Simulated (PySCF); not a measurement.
# C4H9B: core binding energies at several levels of theory

Aim: compute the core binding energies of C4H9B (`C=CBCC`) at several levels, and see how far they spread and what each costs.

The runs use PySCF 2.14.0, with density-fitted response routines of our own; the level of theory stands in each step. All values are computed, except where a source is named. Atoms count from 0, in the outputs and in this text.

## Step 1: Starting geometry

14 atoms, charge 0, multiplicity 1; geometry from: GFN2-xTB. The atoms were then displaced at random by about 0.01 Å, so the start is not that level's minimum.

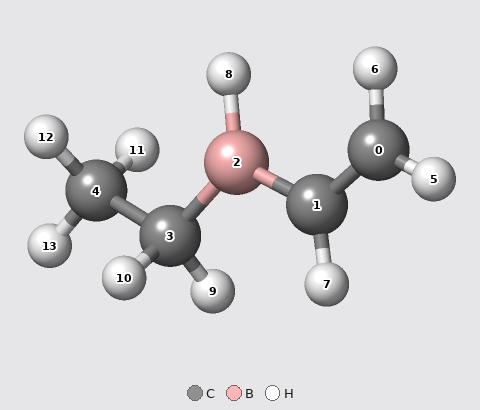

As it starts; carbon grey, boron pink, hydrogen white, atoms numbered; sticks join atoms by distance.

## Step 2: Relaxing the molecule at PBE0-D3(BJ)/def2-SVP

The job: settings as JSON, then the geometry in Å.

```
{"job": {"xc": "PBE0", "basis": "def2-SVP", "d3": "d3bj", "grid": 1, "shake": 0.01, "kind": "geom"}, "charge": 0, "multiplicity": 1}
C      2.797810     0.365800     0.543340
C      1.688580    -0.151970    -0.023090
B      0.226960     0.325100     0.255430
C     -0.920990    -0.415290    -0.437160
C     -2.350920     0.159400    -0.210590
H      3.777210     0.054790     0.328970
H      2.706710     1.204910     1.240600
H      1.873080    -0.961440    -0.720070
H      0.065600     1.227230     1.018770
H     -0.777260    -0.481510    -1.502300
H     -0.960770    -1.463190    -0.086290
H     -2.395580     1.186280    -0.569420
H     -2.609070     0.195850     0.852620
H     -3.128520    -0.420950    -0.698570
```

Command:

```bash
OMP_NUM_THREADS=1 python probes_run.py task.json out
```

This one command runs all jobs of the session in turn.

The log of the run:

```text
step   0  E = -182.29610428  max force = 0.048602
step   1  E = -182.30209702  max force = 0.014063
step   2  E = -182.30252531  max force = 0.002358
step   3  E = -182.30262149  max force = 0.001500
step   4  E = -182.30267153  max force = 0.000520
step   5  E = -182.30268673  max force = 0.000913
step   6  E = -182.30270771  max force = 0.000302
step   7  E = -182.30271682  max force = 0.000297
optimisation converged
```

Run time: 31 s. Hardware: 1 thread of Arm Neoverse V1, shared host; peak memory 0.46 GiB.

The steps of the relaxation:

| step | energy from step 0 (eV) | largest force component (eV/Å) |
| --- | --- | --- |
| 0 | 0.0000 | 2.4992 |
| 1 | -0.1631 | 0.7231 |
| 2 | -0.1747 | 0.1213 |
| 3 | -0.1773 | 0.0771 |
| 4 | -0.1787 | 0.0267 |
| 5 | -0.1791 | 0.0469 |
| 6 | -0.1797 | 0.0155 |
| 7 | -0.1799 | 0.0153 |

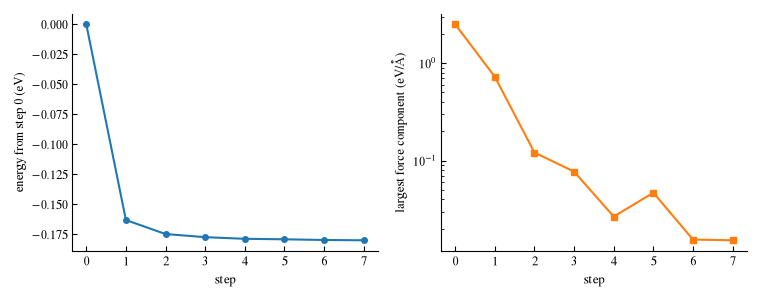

Energy and largest force along the relaxation.

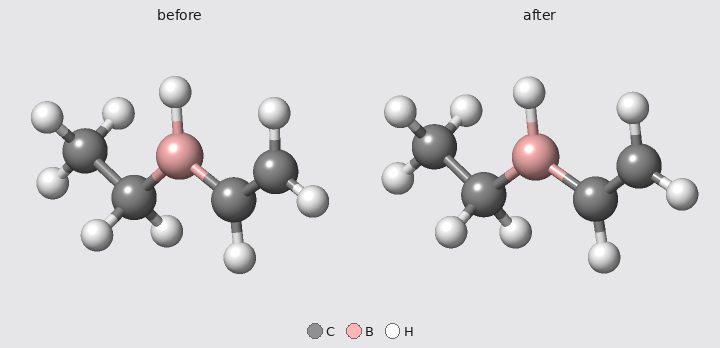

Before and after, at one scale.

Close pairs (by a distance rule), those that changed most:

| bond | before (Å) | after (Å) | change (Å) |
| --- | --- | --- | --- |
| C0–H5 | 1.050 | 1.096 | +0.047 |
| C3–C4 | 1.558 | 1.523 | -0.035 |
| B2–C3 | 1.532 | 1.565 | +0.034 |
| C3–H9 | 1.077 | 1.107 | +0.030 |
| B2–H8 | 1.193 | 1.218 | +0.025 |
| C4–H13 | 1.086 | 1.101 | +0.015 |
| C1–H7 | 1.084 | 1.099 | +0.015 |
| C4–H11 | 1.089 | 1.102 | +0.013 |

The next job starts from the end point, and lists it.

| at the end point | value |
| --- | --- |
| point group (found at 0.08 Å tolerance) | C1 |
| rotational constants (GHz, main isotopes) | 22.347, 1.947, 1.834 |
| dipole moment (D) | 0.82 |

## Step 3: Core-electron binding energies: SCAN, X2C

The job: settings as JSON, then the geometry in Å.

```
{"job": {"kind": "xps"}, "charge": 0, "multiplicity": 1}
C      2.760208     0.530227     0.350016
C      1.701612    -0.100949    -0.187431
B      0.251136     0.264191     0.221424
C     -0.993228    -0.470601    -0.380175
C     -2.373531     0.093991    -0.072789
H      3.796207     0.299850     0.074862
H      2.618789     1.318355     1.098284
H      1.899920    -0.881577    -0.935103
H      0.115241     1.131977     1.064706
H     -0.844267    -0.606569    -1.468538
H     -0.902957    -1.507496     0.012073
H     -2.489292     1.109355    -0.483811
H     -2.540394     0.169335     1.013142
H     -3.184313    -0.523095    -0.490914
```

Method: delta-SCF UKS SCAN, pcX-2 on the ionised atom, pcseg-1 elsewhere, spin-free X2C.

The log of the run:

```text
ground state, core basis on atom 0 (C), 146 functions
  cycle   1  E = -182.52429660  |g| = 5.29e-01
  cycle   2  E = -182.46499142  |g| = 6.87e-01
  cycle   3  E = -182.60081670  |g| = 1.23e-01
  cycle   4  E = -182.60444424  |g| = 5.49e-02
  cycle   5  E = -182.60526299  |g| = 7.40e-03
  cycle   6  E = -182.60527374  |g| = 4.12e-03
  cycle   7  E = -182.60527757  |g| = 8.96e-04
  cycle   8  E = -182.60527835  |g| = 3.37e-04
  E(ground) = -182.61438019 Eh
hole in C 1s of atom 0
  cycle   1  E = -171.34083843  |g| = 1.50e+00
  cycle   2  E = -169.47473502  |g| = 2.10e+00
  cycle   3  E = -171.68873843  |g| = 6.19e-01
  cycle   4  E = -171.85860478  |g| = 3.55e-01
  cycle   5  E = -171.90880149  |g| = 1.71e-01
  cycle   6  E = -171.92195545  |g| = 4.33e-02
  cycle   7  E = -171.92311244  |g| = 1.10e-02
  cycle   8  E = -171.92321725  |g| = 4.90e-03
  cycle   9  E = -171.92325197  |g| = 3.13e-03
  cycle  10  E = -171.92326836  |g| = 1.85e-03
  cycle  11  E = -171.92327597  |g| = 8.94e-04
  cycle  12  E = -171.92327783  |g| = 5.13e-04
  cycle  13  E = -171.92327847  |g| = 2.17e-04
  E(ion) = -171.93150160 Eh   <S^2> = 0.8089   hole on atom = 1.000   binding energy = 290.696 eV
ground state, core basis on atom 1 (C), 146 functions
  cycle   1  E = -182.60507551  |g| = 6.18e-02
  cycle   2  E = -182.60429797  |g| = 5.99e-02
  cycle   3  E = -182.60479713  |g| = 4.11e-02
  cycle   4  E = -182.60528613  |g| = 5.02e-03
  cycle   5  E = -182.60529392  |g| = 6.78e-04
  cycle   6  E = -182.60529466  |g| = 2.62e-04
  E(ground) = -182.61456246 Eh
hole in C 1s of atom 1
  cycle   1  E = -171.37238952  |g| = 1.51e+00
  cycle   2  E = -169.08585407  |g| = 2.15e+00
  cycle   3  E = -171.57476972  |g| = 7.51e-01
  cycle   4  E = -171.88376879  |g| = 3.51e-01
  cycle   5  E = -171.93012806  |g| = 1.71e-01
  cycle   6  E = -171.94421067  |g| = 4.81e-02
  cycle   7  E = -171.94549500  |g| = 1.12e-02
  cycle   8  E = -171.94559760  |g| = 3.89e-03
  cycle   9  E = -171.94562651  |g| = 2.33e-03
  cycle  10  E = -171.94563784  |g| = 1.64e-03
  cycle  11  E = -171.94564231  |g| = 6.93e-04
  cycle  12  E = -171.94564452  |g| = 2.63e-04
  E(ion) = -171.95380482 Eh   <S^2> = 0.7950   hole on atom = 1.000   binding energy = 290.094 eV
ground state, core basis on atom 2 (B), 146 functions
  cycle   1  E = -182.59644623  |g| = 4.94e-02
  cycle   2  E = -182.59592503  |g| = 4.83e-02
  cycle   3  E = -182.59632255  |g| = 3.21e-02
  cycle   4  E = -182.59662504  |g| = 6.09e-03
  cycle   5  E = -182.59663503  |g| = 5.98e-04
  cycle   6  E = -182.59663532  |g| = 1.99e-04
  E(ground) = -182.60683610 Eh
hole in B 1s of atom 2
  cycle   1  E = -175.00199783  |g| = 1.16e+00
  cycle   2  E = -173.65446327  |g| = 1.83e+00
  cycle   3  E = -175.25625590  |g| = 4.98e-01
  cycle   4  E = -175.35222949  |g| = 3.15e-01
  cycle   5  E = -175.41425438  |g| = 9.99e-02
  cycle   6  E = -175.42076764  |g| = 3.89e-02
  cycle   7  E = -175.42160143  |g| = 1.39e-02
  cycle   8  E = -175.42173382  |g| = 7.98e-03
  cycle   9  E = -175.42179007  |g| = 3.50e-03
  cycle  10  E = -175.42181364  |g| = 2.39e-03
  cycle  11  E = -175.42182760  |g| = 1.06e-03
  cycle  12  E = -175.42182880  |g| = 4.35e-04
  E(ion) = -175.43239356 Eh   <S^2> = 0.8290   hole on atom = 1.000   binding energy = 195.227 eV
ground state, core basis on atom 3 (C), 146 functions
  cycle   1  E = -182.60409378  |g| = 5.69e-02
  cycle   2  E = -182.60405107  |g| = 1.84e-02
  cycle   3  E = -182.60397117  |g| = 2.44e-02
  cycle   4  E = -182.60413422  |g| = 6.14e-03
  cycle   5  E = -182.60414446  |g| = 4.76e-04
  E(ground) = -182.61307368 Eh
hole in C 1s of atom 3
  cycle   1  E = -171.38226360  |g| = 1.51e+00
  cycle   2  E = -170.67385018  |g| = 1.82e+00
  cycle   3  E = -171.86394933  |g| = 4.07e-01
  cycle   4  E = -171.87888296  |g| = 3.24e-01
  cycle   5  E = -171.94707100  |g| = 7.07e-02
  cycle   6  E = -171.94983393  |g| = 2.60e-02
  cycle   7  E = -171.95016177  |g| = 8.49e-03
  cycle   8  E = -171.95020526  |g| = 2.54e-03
  cycle   9  E = -171.95020847  |g| = 9.73e-04
  cycle  10  E = -171.95021059  |g| = 4.67e-04
  E(ion) = -171.95758203 Eh   <S^2> = 0.7666   hole on atom = 1.000   binding energy = 289.951 eV
ground state, core basis on atom 4 (C), 146 functions
  cycle   1  E = -182.60395477  |g| = 5.80e-02
  cycle   2  E = -182.60389727  |g| = 2.36e-02
  cycle   3  E = -182.60391654  |g| = 2.16e-02
  cycle   4  E = -182.60402682  |g| = 4.82e-03
  cycle   5  E = -182.60403489  |g| = 2.34e-04
  E(ground) = -182.61296473 Eh
hole in C 1s of atom 4
  cycle   1  E = -171.37519602  |g| = 1.50e+00
  cycle   2  E = -170.83223396  |g| = 1.73e+00
  cycle   3  E = -171.89491954  |g| = 3.06e-01
  cycle   4  E = -171.92647373  |g| = 1.04e-01
  cycle   5  E = -171.93005947  |g| = 6.75e-02
  cycle   6  E = -171.93256222  |g| = 2.38e-02
  cycle   7  E = -171.93286560  |g| = 7.59e-03
  cycle   8  E = -171.93289961  |g| = 2.07e-03
  cycle   9  E = -171.93290262  |g| = 8.57e-04
  cycle  10  E = -171.93290352  |g| = 4.19e-04
  E(ion) = -171.94101711 Eh   <S^2> = 0.7676   hole on atom = 1.000   binding energy = 290.398 eV
```

It took 29 s on 1 thread of Arm Neoverse V1, shared host; peak memory 0.48 GiB.

Binding energies by hole, beside the orbital energy of the ground state; the difference holds orbital relaxation and, for a density functional, its self-interaction error:

| hole | stands for | environment | ΔSCF (eV) | −ε (eV) | ⟨S²⟩ |
| --- | --- | --- | --- | --- | --- |
| C1s on C0 | C0 | terminal =CH2 carbon | 290.70 | 274.2 | 0.809 |
| C1s on C1 | C1 | alkene CH | 290.09 | 273.3 | 0.795 |
| B1s on B2 | B2 | boron bonded to 2 C, H | 195.23 | 179.7 | 0.829 |
| C1s on C3 | C3 | sp3 CH2 bonded to B | 289.95 | 273.0 | 0.767 |
| C1s on C4 | C4 | methyl carbon | 290.40 | 273.2 | 0.768 |

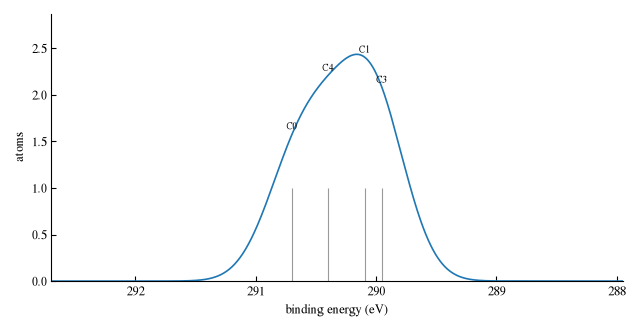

The C1s photoelectron lines, weighted by the number of atoms. Lines are broadened to a width of 0.60 eV (Gaussian).

## Step 4: X-ray photoelectron lines: B3LYP, X2C

The job, as its differences from that of step 3:

```diff
@@ -1,2 +1,2 @@
-{"job": {"kind": "xps"}, "charge": 0, "multiplicity": 1}
+{"job": {"kind": "xps", "xc": "B3LYP"}, "charge": 0, "multiplicity": 1}
 C      2.760208     0.530227     0.350016
```

Method: delta-SCF UKS B3LYP, pcX-2 on the ionised atom, pcseg-1 elsewhere, spin-free X2C.

The log of the run:

```text
ground state, core basis on atom 0 (C), 146 functions
  cycle   1  E = -182.67652367  |g| = 4.25e-01
  cycle   2  E = -182.65629015  |g| = 5.07e-01
  cycle   3  E = -182.72781704  |g| = 6.84e-02
  cycle   4  E = -182.72866695  |g| = 3.94e-02
  cycle   5  E = -182.72906656  |g| = 5.86e-03
  cycle   6  E = -182.72907426  |g| = 1.73e-03
  cycle   7  E = -182.72907597  |g| = 3.25e-04
  E(ground) = -182.72922327 Eh
hole in C 1s of atom 0
  cycle   1  E = -171.46869332  |g| = 1.51e+00
  cycle   2  E = -169.75808099  |g| = 2.07e+00
  cycle   3  E = -171.84535147  |g| = 5.70e-01
  cycle   4  E = -171.99896154  |g| = 2.89e-01
  cycle   5  E = -172.03416158  |g| = 1.20e-01
  cycle   6  E = -172.04051718  |g| = 2.61e-02
  cycle   7  E = -172.04091191  |g| = 7.96e-03
  cycle   8  E = -172.04096916  |g| = 2.70e-03
  cycle   9  E = -172.04098493  |g| = 1.68e-03
  cycle  10  E = -172.04099345  |g| = 9.01e-04
  cycle  11  E = -172.04099600  |g| = 3.62e-04
  E(ion) = -172.04119019 Eh   <S^2> = 0.7778   hole on atom = 1.000   binding energy = 290.836 eV
ground state, core basis on atom 1 (C), 146 functions
  cycle   1  E = -182.72886135  |g| = 4.25e-02
  cycle   2  E = -182.72876140  |g| = 2.42e-02
  cycle   3  E = -182.72875222  |g| = 2.46e-02
  cycle   4  E = -182.72891186  |g| = 2.60e-03
  cycle   5  E = -182.72891336  |g| = 1.62e-04
  E(ground) = -182.72900822 Eh
hole in C 1s of atom 1
  cycle   1  E = -171.49991180  |g| = 1.51e+00
  cycle   2  E = -170.89071471  |g| = 1.79e+00
  cycle   3  E = -171.99732770  |g| = 3.85e-01
  cycle   4  E = -172.04450392  |g| = 1.94e-01
  cycle   5  E = -172.06389728  |g| = 2.71e-02
  cycle   6  E = -172.06428404  |g| = 7.28e-03
  cycle   7  E = -172.06432643  |g| = 3.70e-03
  cycle   8  E = -172.06435050  |g| = 1.62e-03
  cycle   9  E = -172.06436073  |g| = 8.90e-04
  cycle  10  E = -172.06436175  |g| = 3.43e-04
  E(ion) = -172.06444929 Eh   <S^2> = 0.7715   hole on atom = 1.000   binding energy = 290.197 eV
ground state, core basis on atom 2 (B), 146 functions
  cycle   1  E = -182.72191735  |g| = 3.23e-02
  cycle   2  E = -182.72192341  |g| = 9.59e-03
  cycle   3  E = -182.72193159  |g| = 7.78e-03
  cycle   4  E = -182.72194829  |g| = 1.13e-03
  cycle   5  E = -182.72194816  |g| = 3.75e-04
  E(ground) = -182.72209272 Eh
hole in B 1s of atom 2
  cycle   1  E = -175.11296500  |g| = 1.17e+00
  cycle   2  E = -173.97588097  |g| = 1.74e+00
  cycle   3  E = -175.40017625  |g| = 4.65e-01
  cycle   4  E = -175.50689248  |g| = 2.13e-01
  cycle   5  E = -175.53276970  |g| = 6.01e-02
  cycle   6  E = -175.53466864  |g| = 2.38e-02
  cycle   7  E = -175.53500304  |g| = 5.33e-03
  cycle   8  E = -175.53503732  |g| = 2.88e-03
  cycle   9  E = -175.53505869  |g| = 1.62e-03
  cycle  10  E = -175.53507486  |g| = 8.63e-04
  cycle  11  E = -175.53507824  |g| = 3.37e-04
  E(ion) = -175.53523925 Eh   <S^2> = 0.7814   hole on atom = 1.000   binding energy = 195.564 eV
ground state, core basis on atom 3 (C), 146 functions
  cycle   1  E = -182.72748033  |g| = 4.18e-02
  cycle   2  E = -182.72745905  |g| = 1.54e-02
  cycle   3  E = -182.72745829  |g| = 1.52e-02
  cycle   4  E = -182.72751691  |g| = 3.05e-03
  cycle   5  E = -182.72751971  |g| = 2.94e-04
  E(ground) = -182.72750429 Eh
hole in C 1s of atom 3
  cycle   1  E = -171.50945332  |g| = 1.52e+00
  cycle   2  E = -170.98354053  |g| = 1.73e+00
  cycle   3  E = -172.02719641  |g| = 2.98e-01
  cycle   4  E = -172.05038743  |g| = 1.75e-01
  cycle   5  E = -172.06819910  |g| = 3.97e-02
  cycle   6  E = -172.06897598  |g| = 1.31e-02
  cycle   7  E = -172.06906726  |g| = 2.23e-03
  cycle   8  E = -172.06907121  |g| = 8.84e-04
  cycle   9  E = -172.06907236  |g| = 4.60e-04
  E(ion) = -172.06909048 Eh   <S^2> = 0.7594   hole on atom = 1.000   binding energy = 290.030 eV
ground state, core basis on atom 4 (C), 146 functions
  cycle   1  E = -182.72750292  |g| = 4.21e-02
  cycle   2  E = -182.72749193  |g| = 1.42e-02
  cycle   3  E = -182.72750331  |g| = 1.23e-02
  cycle   4  E = -182.72753848  |g| = 4.49e-04
  cycle   5  E = -182.72753822  |g| = 2.48e-04
  E(ground) = -182.72786672 Eh
hole in C 1s of atom 4
  cycle   1  E = -171.50136480  |g| = 1.51e+00
  cycle   2  E = -171.08669210  |g| = 1.66e+00
  cycle   3  E = -172.02658559  |g| = 2.46e-01
  cycle   4  E = -172.05008838  |g| = 4.37e-02
  cycle   5  E = -172.05091022  |g| = 1.88e-02
  cycle   6  E = -172.05110825  |g| = 3.66e-03
  cycle   7  E = -172.05111638  |g| = 2.06e-03
  cycle   8  E = -172.05111949  |g| = 1.30e-03
  cycle   9  E = -172.05112027  |g| = 5.00e-04
  cycle  10  E = -172.05112077  |g| = 1.32e-04
  E(ion) = -172.05134240 Eh   <S^2> = 0.7599   hole on atom = 1.000   binding energy = 290.523 eV
```

Run time: 31 s. Hardware: 1 thread of Arm Neoverse V1, shared host; peak memory 0.54 GiB.

The holes in one table. −ε is the ground-state orbital energy:

| hole | stands for | environment | ΔSCF (eV) | −ε (eV) | ⟨S²⟩ |
| --- | --- | --- | --- | --- | --- |
| C1s on C0 | C0 | terminal =CH2 carbon | 290.84 | 277.5 | 0.778 |
| C1s on C1 | C1 | alkene CH | 290.20 | 276.6 | 0.771 |
| B1s on B2 | B2 | boron bonded to 2 C, H | 195.56 | 183.3 | 0.781 |
| C1s on C3 | C3 | sp3 CH2 bonded to B | 290.03 | 276.3 | 0.759 |
| C1s on C4 | C4 | methyl carbon | 290.52 | 276.6 | 0.760 |

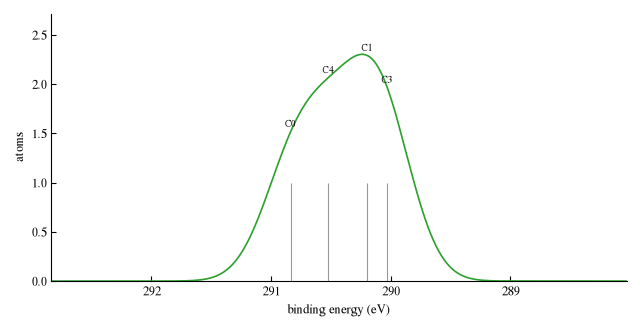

The C1s photoelectron lines, weighted by the number of atoms. Lines are broadened to a width of 0.60 eV (Gaussian).

## Step 5: Core-electron binding energies: PBE0, X2C

The job, as its differences from that of step 4:

```diff
@@ -1,2 +1,2 @@
-{"job": {"kind": "xps", "xc": "B3LYP"}, "charge": 0, "multiplicity": 1}
+{"job": {"kind": "xps", "xc": "PBE0"}, "charge": 0, "multiplicity": 1}
 C      2.760208     0.530227     0.350016
```

Method: delta-SCF UKS PBE0, pcX-2 on the ionised atom, pcseg-1 elsewhere, spin-free X2C.

The log of the run:

```text
ground state, core basis on atom 0 (C), 146 functions
  cycle   1  E = -182.43501196  |g| = 3.72e-01
  cycle   2  E = -182.42851379  |g| = 4.08e-01
  cycle   3  E = -182.47418243  |g| = 6.22e-02
  cycle   4  E = -182.47493219  |g| = 3.29e-02
  cycle   5  E = -182.47520867  |g| = 4.65e-03
  cycle   6  E = -182.47521546  |g| = 1.29e-03
  cycle   7  E = -182.47521581  |g| = 2.50e-04
  E(ground) = -182.47539554 Eh
hole in C 1s of atom 0
  cycle   1  E = -171.23545469  |g| = 1.51e+00
  cycle   2  E = -169.88657206  |g| = 1.95e+00
  cycle   3  E = -171.65860255  |g| = 4.96e-01
  cycle   4  E = -171.77749294  |g| = 2.42e-01
  cycle   5  E = -171.80344342  |g| = 9.48e-02
  cycle   6  E = -171.80747835  |g| = 1.95e-02
  cycle   7  E = -171.80774242  |g| = 7.69e-03
  cycle   8  E = -171.80783056  |g| = 3.63e-03
  cycle   9  E = -171.80787962  |g| = 2.37e-03
  cycle  10  E = -171.80790159  |g| = 1.23e-03
  cycle  11  E = -171.80790501  |g| = 3.51e-04
  E(ion) = -171.80813384 Eh   <S^2> = 0.7930   hole on atom = 1.000   binding energy = 290.271 eV
ground state, core basis on atom 1 (C), 146 functions
  cycle   1  E = -182.47533339  |g| = 5.89e-02
  cycle   2  E = -182.47521413  |g| = 2.63e-02
  cycle   3  E = -182.47513538  |g| = 3.12e-02
  cycle   4  E = -182.47539713  |g| = 9.42e-04
  cycle   5  E = -182.47539675  |g| = 1.23e-04
  E(ground) = -182.47553221 Eh
hole in C 1s of atom 1
  cycle   1  E = -171.26617197  |g| = 1.51e+00
  cycle   2  E = -170.79469177  |g| = 1.68e+00
  cycle   3  E = -171.76861828  |g| = 3.70e-01
  cycle   4  E = -171.81549255  |g| = 1.70e-01
  cycle   5  E = -171.83018971  |g| = 2.34e-02
  cycle   6  E = -171.83051483  |g| = 6.86e-03
  cycle   7  E = -171.83057386  |g| = 4.18e-03
  cycle   8  E = -171.83061652  |g| = 2.15e-03
  cycle   9  E = -171.83063786  |g| = 1.06e-03
  cycle  10  E = -171.83064019  |g| = 4.06e-04
  E(ion) = -171.83077445 Eh   <S^2> = 0.7820   hole on atom = 1.000   binding energy = 289.659 eV
ground state, core basis on atom 2 (B), 146 functions
  cycle   1  E = -182.46780731  |g| = 4.57e-02
  cycle   2  E = -182.46780514  |g| = 1.37e-02
  cycle   3  E = -182.46781421  |g| = 1.24e-02
  cycle   4  E = -182.46785261  |g| = 2.30e-03
  cycle   5  E = -182.46785486  |g| = 2.64e-04
  E(ground) = -182.46802990 Eh
hole in B 1s of atom 2
  cycle   1  E = -174.88375502  |g| = 1.17e+00
  cycle   2  E = -173.92150964  |g| = 1.64e+00
  cycle   3  E = -175.17967143  |g| = 4.49e-01
  cycle   4  E = -175.28376174  |g| = 1.83e-01
  cycle   5  E = -175.30251780  |g| = 5.18e-02
  cycle   6  E = -175.30398803  |g| = 1.95e-02
  cycle   7  E = -175.30425978  |g| = 5.46e-03
  cycle   8  E = -175.30432734  |g| = 3.80e-03
  cycle   9  E = -175.30438944  |g| = 2.72e-03
  cycle  10  E = -175.30444185  |g| = 1.40e-03
  cycle  11  E = -175.30444856  |g| = 5.43e-04
  cycle  12  E = -175.30445000  |g| = 1.95e-04
  E(ion) = -175.30462936 Eh   <S^2> = 0.8127   hole on atom = 1.000   binding energy = 194.926 eV
ground state, core basis on atom 3 (C), 146 functions
  cycle   1  E = -182.47417457  |g| = 5.76e-02
  cycle   2  E = -182.47417068  |g| = 1.16e-02
  cycle   3  E = -182.47416451  |g| = 1.24e-02
  cycle   4  E = -182.47420279  |g| = 7.52e-04
  cycle   5  E = -182.47420306  |g| = 2.62e-04
  E(ground) = -182.47421292 Eh
hole in C 1s of atom 3
  cycle   1  E = -171.27592572  |g| = 1.52e+00
  cycle   2  E = -170.89080781  |g| = 1.61e+00
  cycle   3  E = -171.79853123  |g| = 2.79e-01
  cycle   4  E = -171.82294537  |g| = 1.40e-01
  cycle   5  E = -171.83400542  |g| = 3.38e-02
  cycle   6  E = -171.83457299  |g| = 1.04e-02
  cycle   7  E = -171.83463216  |g| = 2.18e-03
  cycle   8  E = -171.83463650  |g| = 8.86e-04
  cycle   9  E = -171.83463738  |g| = 4.18e-04
  E(ion) = -171.83466211 Eh   <S^2> = 0.7625   hole on atom = 1.000   binding energy = 289.517 eV
ground state, core basis on atom 4 (C), 146 functions
  cycle   1  E = -182.47379364  |g| = 5.79e-02
  cycle   2  E = -182.47378918  |g| = 1.27e-02
  cycle   3  E = -182.47378907  |g| = 1.24e-02
  cycle   4  E = -182.47382584  |g| = 8.86e-04
  cycle   5  E = -182.47382621  |g| = 1.22e-04
  E(ground) = -182.47415289 Eh
hole in C 1s of atom 4
  cycle   1  E = -171.26944240  |g| = 1.51e+00
  cycle   2  E = -170.98232099  |g| = 1.54e+00
  cycle   3  E = -171.79600408  |g| = 2.34e-01
  cycle   4  E = -171.81758051  |g| = 3.65e-02
  cycle   5  E = -171.81816029  |g| = 1.56e-02
  cycle   6  E = -171.81829123  |g| = 4.48e-03
  cycle   7  E = -171.81830216  |g| = 2.64e-03
  cycle   8  E = -171.81830735  |g| = 1.17e-03
  cycle   9  E = -171.81830832  |g| = 4.05e-04
  E(ion) = -171.81852079 Eh   <S^2> = 0.7629   hole on atom = 1.000   binding energy = 289.955 eV
```

It took 31 s on 1 thread of Arm Neoverse V1, shared host; peak memory 0.61 GiB.

The holes in one table. −ε is the ground-state orbital energy:

| hole | stands for | environment | ΔSCF (eV) | −ε (eV) | ⟨S²⟩ |
| --- | --- | --- | --- | --- | --- |
| C1s on C0 | C0 | terminal =CH2 carbon | 290.27 | 278.9 | 0.793 |
| C1s on C1 | C1 | alkene CH | 289.66 | 278.0 | 0.782 |
| B1s on B2 | B2 | boron bonded to 2 C, H | 194.93 | 184.3 | 0.813 |
| C1s on C3 | C3 | sp3 CH2 bonded to B | 289.52 | 277.7 | 0.762 |
| C1s on C4 | C4 | methyl carbon | 289.95 | 277.9 | 0.763 |

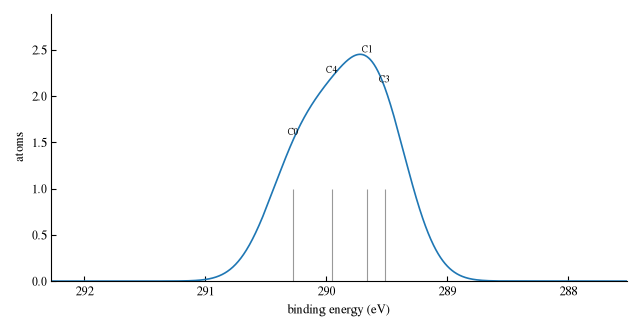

The C1s photoelectron lines, weighted by the number of atoms. Lines are broadened to a width of 0.60 eV (Gaussian).

(Continued in part 2 of 3.)
